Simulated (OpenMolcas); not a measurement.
**Single-point calculation of C₉H₁₈O₂ (part 1 of 2)**

The run: single-point calculation of C₉H₁₈O₂ (isobutyl valerate). Method and program: CASPT2/ANO-RCC-VDZ, DKH2 (OpenMolcas 26.06).

The geometry comes from this level: GFN2-xTB.

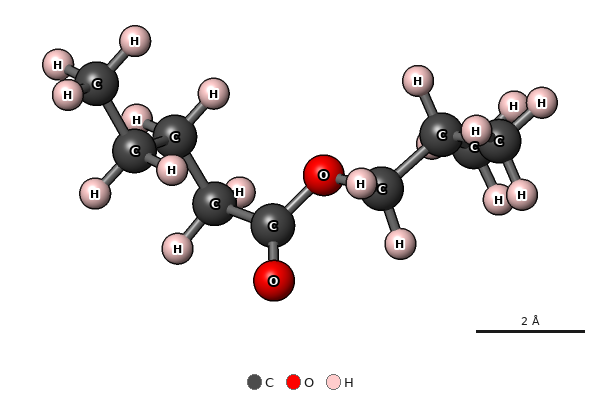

*The structure as given in the input (ball-and-stick view, seen at a tilt).*

Bond lengths as drawn: C–C 1.51 to 1.53 Å, C–H 1.09 to 1.10 Å and C–O 1.20 to 1.43 Å.

**Results in brief**

- outcome: converged
- total energy: −502.222504 hartree
- CASSCF energy: −501.200562 hartree
- basis functions: 135
- hardware: 1 thread of Arm Neoverse V1, 24 GiB of memory available, shared host
- wall time: 20 s
- peak memory: 0.13 GiB

**The input**
```
>>> EXPORT MOLCAS_PRINT=2
&GATEWAY
Coord
29
bohr
C     -5.96858658     2.06758715    -4.59987685
C     -5.08952378     2.38987994    -1.87742401
C     -4.79884611    -0.15329458    -0.54492143
C     -3.85687433     0.15282215     2.17554720
C     -1.22437245     1.26273389     2.22681547
O     -0.66990791     3.28791559     3.09981225
O      0.44172348    -0.30759072     1.16522403
C      2.99995912     0.53390432     1.05012081
C      4.69228445    -1.68979310     0.33026743
C      7.37210507    -0.75243225    -0.17313671
C      4.67042032    -3.68315181     2.41459756
H     -6.17568167     3.89610504    -5.51344604
H     -7.78251579     1.10154026    -4.66293701
H     -4.60890974     0.95788328    -5.67067126
H     -3.28394716     3.38856240    -1.84951275
H     -6.45143050     3.54741278    -0.84544457
H     -3.46417034    -1.33284273    -1.58580147
H     -6.62027753    -1.12402800    -0.51674561
H     -5.10449041     1.40400982     3.23536230
H     -3.79687552    -1.69164503     3.09580603
H      3.53632009     1.31557064     2.89112979
H      3.13511233     2.05152448    -0.35375673
H      3.92683199    -2.52781105    -1.39960676
H      8.14611799     0.13653271     1.51089273
H      7.39372354     0.62164431    -1.70079131
H      8.58695330    -2.32421196    -0.69481450
H      5.46690209    -2.91480806     4.14723075
H      5.78122024    -5.31844521     1.85476619
H      2.74671692    -4.29557425     2.79129556
Basis
ANO-RCC-VDZ
Group
NoSym
RICD
&SEWARD
&RASSCF
FileOrb
$CurrDir/step2.RasOrb
Spin
1
Nactel
2 0 0
Inactive
43
Ras2
2
OrbListing
Nothing
OrbAppear
Compact
&CASPT2
Imaginary
0.2
```

Command:
```bash
export MOLCAS_MEM=1860
pymolcas step3.input > step3.log
```

**The program's output**
```
--- Start Module: gateway ---

                                              &GATEWAY

                       available to each process: 1.9 GB of memory, 1 thread

++    Symmetry information:
      ---------------------

                    Character Table for C1

                             E
                    a        1  x, y, xy, Rz, z, xz, Ry, yz, Rx, I
--

++    Basis set information:
      ----------------------

      Basis set label: C.ANO-RCC...3S2P.

      Electronic valence basis set:
      ------------------
      Associated Effective Charge   6.000000 au
      Associated Actual Charge      6.000000 au
      Nuclear Model: Point charge

      Shell  nPrim  nBasis  Cartesian Spherical Contaminant
         s      14       3        X
         p       9       2        X

      Basis set label: O.ANO-RCC...3S2P.

      Electronic valence basis set:
      ------------------
      Associated Effective Charge   8.000000 au
      Associated Actual Charge      8.000000 au
      Nuclear Model: Point charge

      Shell  nPrim  nBasis  Cartesian Spherical Contaminant
         s      14       3        X
         p       9       2        X

      Basis set label: C.ANO-RCC...3S2P.

      Electronic valence basis set:
      ------------------
      Associated Effective Charge   6.000000 au
      Associated Actual Charge      6.000000 au
      Nuclear Model: Point charge

      Shell  nPrim  nBasis  Cartesian Spherical Contaminant
         s      14       3        X
         p       9       2        X

      Basis set label: H.ANO-RCC...2S.

      Electronic valence basis set:
      ------------------
      Associated Effective Charge   1.000000 au
      Associated Actual Charge      1.000000 au
      Nuclear Model: Point charge

      Shell  nPrim  nBasis  Cartesian Spherical Contaminant
         s       8       2        X
--

++    Molecular structure info:
      -------------------------

                    ************************************************
                    **** Cartesian Coordinates / bohr, angstrom ****
                    ************************************************

     Center  Label                x              y              z                     x              y              z
        1      C1              -5.968587       2.067587      -4.599877             -3.158440       1.094120      -2.434150
        2      C2              -5.089524       2.389880      -1.877424             -2.693260       1.264670      -0.993490
        3      C3              -4.798846      -0.153295      -0.544921             -2.539440      -0.081120      -0.288360
        4      C4              -3.856874       0.152822       2.175547             -2.040970       0.080870       1.151250
        5      C5              -1.224372       1.262734       2.226815             -0.647910       0.668210       1.178380
        6      O6              -0.669908       3.287916       3.099812             -0.354500       1.739890       1.640350
        7      O7               0.441723      -0.307591       1.165224              0.233750      -0.162770       0.616610
        8      C8               2.999959       0.533904       1.050121              1.587510       0.282530       0.555700
        9      C9               4.692284      -1.689793       0.330267              2.483050      -0.894200       0.174770
       10      C10              7.372105      -0.752432      -0.173137              3.901150      -0.398170      -0.091620
       11      C11              4.670420      -3.683152       2.414598              2.471480      -1.949040       1.277750
       12      H12             -6.175682       3.896105      -5.513446             -3.268030       2.061730      -2.917590
       13      H13             -7.782516       1.101540      -4.662937             -4.118330       0.582910      -2.467520
       14      H14             -4.608910       0.957883      -5.670671             -2.438930       0.506890      -3.000790
       15      H15             -3.283947       3.388562      -1.849513             -1.737790       1.793150      -0.978720
       16      H16             -6.451430       3.547413      -0.845445             -3.413950       1.877210      -0.447390
       17      H17             -3.464170      -1.332843      -1.585801             -1.833160      -0.705310      -0.839170
       18      H18             -6.620278      -1.124028      -0.516746             -3.503300      -0.594810      -0.273450
       19      H19             -5.104490       1.404010       3.235362             -2.701180       0.742970       1.712080
       20      H20             -3.796876      -1.691645       3.095806             -2.009220      -0.895180       1.638230
       21      H21              3.536320       1.315571       2.891130              1.871340       0.696170       1.529920
       22      H22              3.135112       2.051524      -0.353757              1.659030       1.085620      -0.187200
       23      H23              3.926832      -2.527811      -1.399607              2.077990      -1.337660      -0.740640
       24      H24              8.146118       0.136533       1.510893              4.310740       0.072250       0.799530
       25      H25              7.393724       0.621644      -1.700791              3.912590       0.328960      -0.900020
       26      H26              8.586953      -2.324212      -0.694815              4.544020      -1.229920      -0.367680
       27      H27              5.466902      -2.914808       4.147231              2.892960      -1.542450       2.194620
       28      H28              5.781220      -5.318445       1.854766              3.059290      -2.814400       0.981500
       29      H29              2.746717      -4.295574       2.791296              1.453500      -2.273120       1.477090

                    *************************************************
                    **** InterNuclear Distances / bohr, angstrom ****
                    *************************************************

     Atom centers         bohr        angstrom
   29 H29      11 C11     2.053679        1.086760
   26 H26      10 C10     2.053898        1.086876
   12 H12       1 C1      2.054501        1.087195
   28 H28      11 C11     2.054622        1.087259
   25 H25      10 C10     2.054819        1.087364
   24 H24      10 C10     2.055556        1.087753
   14 H14       1 C1      2.055907        1.087939
   27 H27      11 C11
   13 H13       1 C1      2.056104        1.088043
   19 H19       4 C4      2.060394        1.090314
   20 H20       4 C4      2.062168        1.091252
   17 H17       3 C3      2.063038        1.091713
   15 H15       2 C2      2.063553        1.091985
   16 H16       2 C2      2.063893        1.092165
   18 H18       3 C3      2.064153        1.092303
   23 H23       9 C9      2.068975        1.094854
   21 H21       8 C8      2.070749        1.095793
   22 H22       8 C8      2.071789        1.096344
    6 O6        5 C5      2.273965        1.203330
    7 O7        5 C5      2.523642        1.335454
    8 C8        7 O7      2.695539        1.426418
    5 C5        4 C4      2.857376        1.512058
    2 C2        1 C1      2.878954        1.523477
   10 C10       9 C9      2.883314        1.525784
   11 C11       9 C9      2.884162        1.526233
    9 C9        8 C8      2.885651        1.527021
    3 C3        2 C2      2.885792        1.527095
    4 C4        3 C3      2.895163        1.532054
   16 H16      15 H15     3.326610        1.760366
   14 H14      13 H13     3.332858        1.763672
   14 H14      12 H12     3.333563        1.764045
   26 H26      25 H25     3.333745        1.764142
   26 H26      24 H24     3.333878        1.764212
   13 H13      12 H12     3.333898        1.764223
   25 H25      24 H24     3.334118        1.764339
   28 H28      27 H27     3.336400        1.765547
   29 H29      28 H28
   29 H29      27 H27     3.338335        1.766571
   18 H18      17 H17     3.338787        1.766810
   22 H22      21 H21     3.351400        1.773485
   20 H20      19 H19     3.363393        1.779831
   22 H22       7 O7      3.889353        2.058157
   21 H21       7 O7      3.897426        2.062429
   19 H19       5 C5      4.011538        2.122815
   20 H20       5 C5      4.012639        2.123397
   23 H23       8 C8      4.029188        2.132155
   23 H23      11 C11     4.054120        2.145348
   17 H17       4 C4      4.063147        2.150125
   18 H18       4 C4      4.063888        2.150517
   16 H16       3 C3      4.064060        2.150608
   15 H15       1 C1      4.064083        2.150620
   16 H16       1 C1      4.064331        2.150751
   23 H23      10 C10     4.065231        2.151228
   15 H15       3 C3      4.067140        2.152238
   18 H18       2 C2      4.067211        2.152275
   17 H17       2 C2      4.072528        2.155089
   26 H26       9 C9      4.076975        2.157442
   20 H20       3 C3      4.077421        2.157678
   29 H29       9 C9      4.078233        2.158108
   24 H24       9 C9      4.081459        2.159815
   12 H12       2 C2      4.082782        2.160515
   27 H27       9 C9      4.082879        2.160567
   14 H14       2 C2      4.082931        2.160594
   13 H13       2 C2      4.083027        2.160645
   28 H28       9 C9      4.083748        2.161026
   25 H25       9 C9      4.094596        2.166767
   19 H19       3 C3      4.099898        2.169572
   22 H22       9 C9      4.109760        2.174792
   21 H21       9 C9      4.114180        2.177131
    7 O7        6 O6      4.231551        2.239240
    7 O7        4 C4      4.439671        2.349373
    8 C8        5 C5      4.445310        2.352357
    9 C9        7 O7      4.546967        2.406151
    6 O6        4 C4      4.565066        2.415729
   20 H20      18 H18     4.619991        2.444794
   21 H21       6 O6      4.650381        2.460876
   28 H28      23 H23     4.670903        2.471736
   18 H18      16 H16     4.686034        2.479742
   16 H16      12 H12     4.689122        2.481376
   25 H25      22 H22     4.689864        2.481769
   25 H25      23 H23     4.693519        2.483703
   15 H15      12 H12     4.695118        2.484550
   29 H29      23 H23     4.699077        2.486644
   20 H20      17 H17     4.707110        2.490895
   26 H26      23 H23     4.717512        2.496400
   15 H15      14 H14     4.718578        2.496964
   10 C10       8 C8      4.718758        2.497059
   16 H16      13 H13     4.725180        2.500458
   17 H17      15 H15     4.732197        2.504171
   11 C11       8 C8      4.736644        2.506524
    5 C5        3 C3      4.739676        2.508128
   11 C11      10 C10     4.752324        2.514822
   23 H23      22 H22     4.763500        2.520736
    3 C3        1 C1      4.768991        2.523641
   19 H19      18 H18     4.771467        2.524952
    4 C4        2 C2      4.790660        2.535108
   19 H19      16 H16     4.802230        2.541230
   21 H21       5 C5      4.807109        2.543813
   27 H27      21 H21     4.816746        2.548912
   19 H19       6 O6      4.820062        2.550667
   17 H17      14 H14     4.821205        2.551272
   28 H28      26 H26     4.830935        2.556421
   27 H27      24 H24     4.841400        2.561959
   18 H18      13 H13     4.847149        2.565001
   20 H20       7 O7      4.858855        2.571195
   23 H23       7 O7      4.863509        2.573658
   29 H29       7 O7      4.884784        2.584916
   17 H17       7 O7      4.886235        2.585684
   24 H24      21 H21     4.954334        2.621720
    8 C8        6 O6      5.025310        2.659279
   15 H15       5 C5      5.037603        2.665785
   22 H22      10 C10     5.083985        2.690329
   22 H22       5 C5      5.127051        2.713118
   17 H17       5 C5      5.127354        2.713279
   29 H29       8 C8      5.140008        2.719975
   21 H21      11 C11     5.147863        2.724132
   24 H24       8 C8      5.182004        2.742198
   26 H26      11 C11     5.182122        2.742261
   25 H25       8 C8      5.184629        2.743588
   17 H17       1 C1      5.188417        2.745592
   27 H27      10 C10     5.193384        2.748221
   15 H15       4 C4      5.196092        2.749653
   19 H19       2 C2      5.206990        2.755421
   18 H18       1 C1      5.223320        2.764062
   16 H16       4 C4      5.232720        2.769036
   13 H13       3 C3      5.237838        2.771745
   24 H24      11 C11     5.242819        2.774380
   28 H28      10 C10     5.243260        2.774614
   14 H14       3 C3      5.248248        2.777253
   27 H27       8 C8      5.250858        2.778635
   22 H22       6 O6      5.285261        2.796840
   21 H21      10 C10     5.327252        2.819060
    7 O7        3 C3      5.514705        2.918256
   11 C11       7 O7      5.553127        2.938588
   15 H15       6 O6      5.598138        2.962407
   29 H29      21 H21     5.667309        2.999011
--

            Nuclear Potential Energy            650.18114688 au

--- Stop Module: gateway /rc=_RC_ALL_IS_WELL_ ---

--- Start Module: seward ---

                                              &SEWARD

                       available to each process: 1.9 GB of memory, 1 thread

               SEWARD will generate:
                  Multipole Moment integrals up to order  2
                  Kinetic Energy integrals
                  Nuclear Attraction integrals (point charge)
                  One-Electron Hamiltonian integrals
                  Velocity integrals
                  Relativistic Douglas-Kroll-Hess integrals:
                    - Parametrization         : EXP
                    - DKH order of Hamiltonian: 2
                    - DKH order of Properties : 0
                         - multipole moment operators
                         - electric potential operators
                         - contact operators
                  Orbital angular momentum around ( -0.1053   0.2914   0.4739 )
                  Velocity quadrupole around ( -0.1053   0.2914   0.4739 )
                  Atomic mean-field integrals
                  RI decomposed two-electron repulsion integrals stored Cholesky style
                   - acCD auxiliary basis
                   - CD Threshold:   1.00E-04

                   Integrals are discarded if absolute value <: 1.00E-14
                   Integral cutoff threshold is set to       <: 1.00E-16

            Nuclear Potential Energy            650.18114688 au

      Basis set specifications :
      Symmetry species         a
      Basis functions          135

--- Stop Module: seward /rc=_RC_ALL_IS_WELL_ ---
--- Module seward spent 4 seconds ---

--- Start Module: rasscf ---

                                              &RASSCF

                       available to each process: 1.9 GB of memory, 1 thread

      Header of the ONEINT file:
      --------------------------

      OrdInt status: non-squared
```
